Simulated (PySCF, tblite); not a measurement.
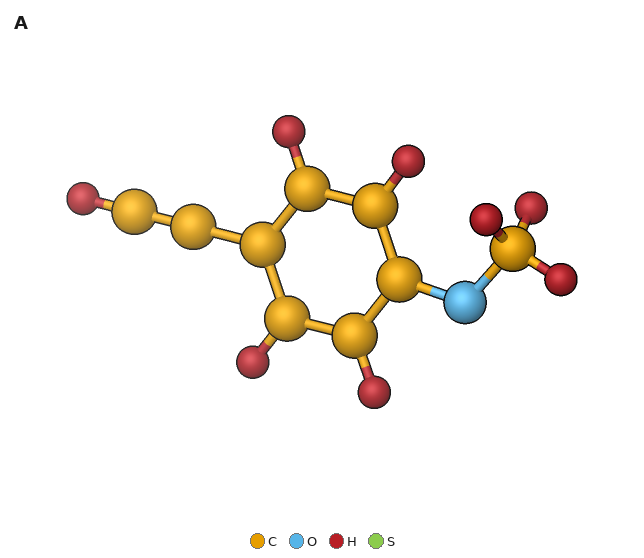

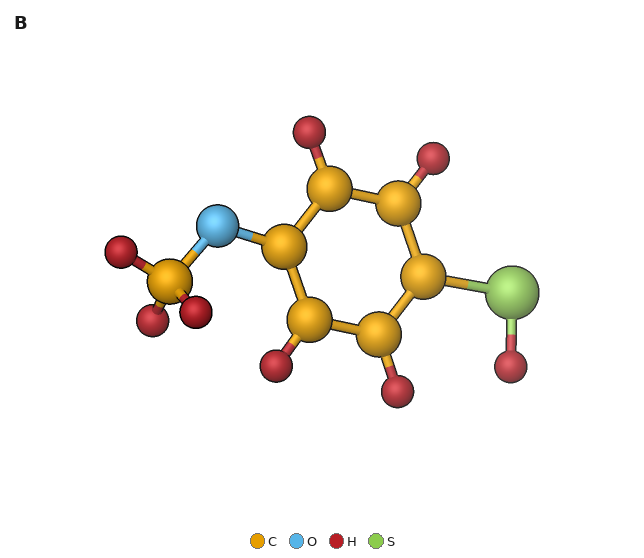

Two related species, optimised with GFN2-xTB; properties computed with PySCF 2.14.0. Both: charge 0, singlet.

**Identify both.**

A is C9H8O (C#Cc1ccc(OC)cc1), B is C7H8OS (COc1ccc(S)cc1).

Compare them. With PBE0/pcSseg-1: dipole moment (D), HOMO–LUMO gap (eV), HOMO energy (Kohn–Sham orbital) (eV), shielding of O (ppm), Hirshfeld charge of O (e), IAO charge of O (e). With GFN2-xTB: mean O–C length (Å).

| quantity | A | B |
| --- | --- | --- |
| dipole moment (D) | 2.10 | 2.67 |
| HOMO–LUMO gap (eV) | 5.64 | 5.53 |
| HOMO energy (Kohn–Sham orbital) (eV) | −6.32 | −5.91 |
| shielding of O (ppm) | 225.5 | 234.9 |
| Hirshfeld charge of O (e) | −0.11 | −0.11 |
| IAO charge of O (e) | −0.32 | −0.33 |
| mean O–C length (Å) | 1.384 | 1.384 |

Each is one conformer, and GFN2-xTB frequency runs at these geometries show minima.

Timing: 4 timed runs behind this (inputs of 17 to 18 atoms) took 0.49 to 45 s of wall time each, on one thread of Arm Neoverse V1 or Arm Neoverse V2. The hosts were shared with other jobs.
